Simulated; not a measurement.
```yaml
atoms:
  - { symbol: Cu, position_ang: [-0.1237, -0.0713, -2.3822] }
  - { symbol: O, position_ang: [-0.2575, -0.1418, -0.5521] }
  - { symbol: C, position_ang: [0.0165, 0.0099, 0.5849] }
  - { symbol: S, position_ang: [0.3496, 0.1945, 2.0601] }
```

Geometry: rigid move from PBE0-D4/def2-TZVP.

Theory: RKS PBE0-D4/def2-TZVPPD.

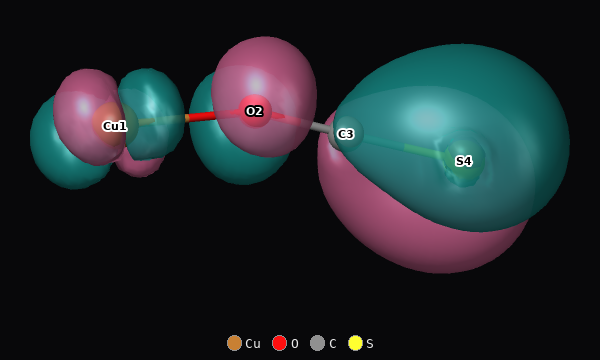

CCuOS (charge +1). The HOMO−1 at ±0.1 Å⁻³ᐟ² (teal and pink are the two phases), seen at a tilt.

Where does this orbital lie, and at what energy?

Answer. It lies mainly on S4 (about 50 %), Cu1 (about 20 %), O2 (about 15 %) and C3 (about 10 %); it changes sign across the molecular plane (π type); π-antibonding (a node) across O2–C3. Its energy is −13.44 eV.

Cost: the PBE0-D4/def2-TZVPPD run behind this (4 atoms in its input) needed 1.2 s of wall time on 4 threads of Intel Xeon 6975P-C. The host was shared with other jobs. The program was a development build.
